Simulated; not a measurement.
Run report: BH, single-point calculation

The run: single-point calculation of BH. Method and program: HF/def2-TZVPP, RHF.

The geometry was optimised with wB97X-V/def2-SVP.

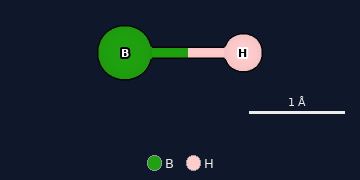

The input geometry (ball-and-stick view, seen on its broad side).

Summary

```csv
quantity,value
outcome,converged
total energy,−25.130184 hartree
basis functions,45
SCF solution under orbital rotations,stable
hardware,"1 thread of Arm Neoverse V1, 24 GiB of memory available, shared host"
peak memory,0.085 GiB
```

Input file
```yaml
crystal:
  periodic: [false, false, false]
  atoms:
    - {symbol: B, position_ang: [-1.314354, -1.035066, -0.155429]}
    - {symbol: H, position_ang: [-1.633746, -0.464834, -1.219071]}
basis:
  gaussian:
    orbitals: def2-TZVPP
hamiltonian:
  xc: hf
```

Run as:
```bash
dft run molecule.yaml --threads 1 --pin off --max-ram 3480MiB --events-out events.jsonl --progress --plain --runs-dir runs
```

The program's output
```
Functional definition: HF
  name "HF"
  exchange = exact_x
  correlation = 0
284 factors; their error is unknown
mean field evaluation 1: about -683.4357 eV, gradient 7.5e0 eV
mean field evaluation 2: about -683.7768 eV, gradient 2.5e0 eV
mean field evaluation 4: about -683.8291 eV, gradient 1.0e-1 eV
mean field evaluation 8: about -683.8271 eV, gradient 4.6e-5 eV
mean field -683.82714982 eV, -25.1301842412 hartree, gradient 4.6e-5 eV, S^2 0.000000; 0 other end points of the search recorded, 0 dependent functions left out
reference -683.82714982 eV, -25.1301842412 hartree; 3, 3 occupied and 42, 42 virtual orbitals, 284 factors
Total energy: -683.82714982 eV, -25.1301842412 hartree
```

Time and hardware: the run behind this (2 atoms in its input) took 0.08 s of wall time on one thread of Arm Neoverse V1. The machine was shared with other jobs. The program was a development build.
